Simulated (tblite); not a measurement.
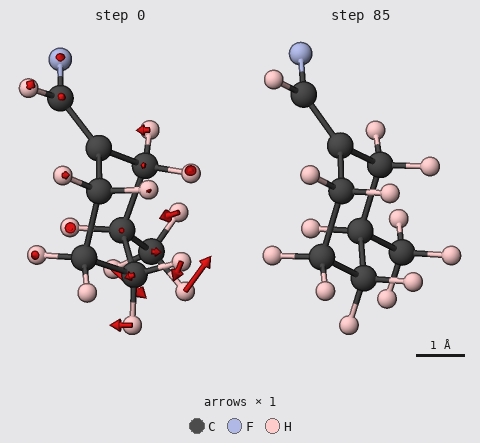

The structure of C8H13F before (left) and after (right) a relaxation, at one scale. The red arrows give the displacements, at their true length.

A ball-and-stick model, seen from a free direction.

These are results of tblite 0.8.0, GFN2-xTB geometry optimisation, gas phase, not measurements. 

What changed between the two?

Answer. Over 85 geometry steps the energy falls by 65.5 kJ/mol. The atom that moves furthest after the best rigid fit is an H atom (1.01 Å). By element the largest moves are H 1.01 Å, C 0.25 Å, F 0.21 Å. Among the contacts that change: C–H 1.126 → 1.094 Å, C–C 1.500 → 1.525 Å, C–C 1.512 → 1.535 Å, C–H 1.106 → 1.096 Å. Bond angles that change, for instance: H–C–H 115.8° → 108.2°, F–C–H 118.9° → 111.6°, C–C–H 118.6° → 125.8°. Groups turn about C–C by about 50°, C–C by about 20°.

Timing: the GFN2-xTB geometry optimisation behind this (22 atoms in its input) needed 0.68 s of wall time on one thread of Intel Xeon Platinum 8581C, with a peak memory of 0.18 GiB. The host was shared with other jobs.
